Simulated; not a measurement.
## Single-point calculation, with input and output: SiSO3

System: SiSO3.
Method: BLYP/def2-SVP, RKS.

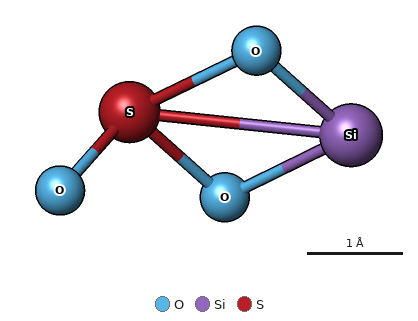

Figure 1. The structure (ball-and-stick view, seen at a tilt). Bond lengths as drawn: O–S 1.42 to 1.69 Å, O–Si 1.52 to 1.68 Å and S–Si 2.35 Å.

Input
```yaml
basis:
  gaussian: {orbitals: def2-SVP}
crystal:
  periodic: [false, false, false]
  atoms:
    - {symbol: O, position_ang: [-0.563900, -0.255200, -1.056500]}
    - {symbol: Si, position_ang: [0.719220, -1.287720, -0.711540]}
    - {symbol: O, position_ang: [-1.103630, 0.707430, 1.050390]}
    - {symbol: S, position_ang: [-0.149770, 0.772730, -0.003950]}
    - {symbol: O, position_ang: [1.131420, -0.268350, 0.342180]}
hamiltonian: {xc: {name: BLYP}}
```

Launched with:
```bash
dft run job.yaml --threads 1 --pin off --max-ram 2610MiB --events-out events.jsonl --progress --plain --runs-dir runs
```

Log
```
Functional definition: BLYP
  name "BLYP"
  parameter beta = 0.0042
  parameter a = 0.04918
  parameter b = 0.132
  parameter c = 0.2533
  parameter d = 0.349
  exchange = b88_x(beta = beta)
  correlation = lyp_c(a = a, b = b, c = c, d = d)
830 factors; their error is unknown
mean field evaluation 1: about -24825.8351 eV, gradient 9.3e1 eV
mean field evaluation 2: about -24743.1424 eV, gradient 2.1e2 eV
mean field evaluation 4: about -24839.6885 eV, gradient 2.5e1 eV
mean field evaluation 8: about -24840.7396 eV, gradient 2.8e-1 eV
mean field evaluation 16: about -24840.6807 eV, gradient 7.0e-5 eV
mean field -24840.68072628 eV, -912.8781790728 hartree, gradient 7.0e-5 eV, S^2 0.000000; 0 other end points of the search recorded, 0 dependent functions left out
reference -24840.68096930 eV, -912.8781880035 hartree; 27, 27 occupied and 51, 51 virtual orbitals, 830 factors
Total energy: -24840.68096930 eV, -912.8781880035 hartree
```

Results in brief

| quantity | value |
| --- | --- |
| outcome | converged |
| total energy | −912.878188 hartree |
| basis functions | 78 |
| SCF solution under orbital rotations | stable |
| hardware | 1 thread of Intel Xeon @ 2.50GHz (Skylake/Cascade Lake), 189 GiB of memory available, shared host |
| wall time | 3.9 s |
| peak memory | 0.11 GiB |
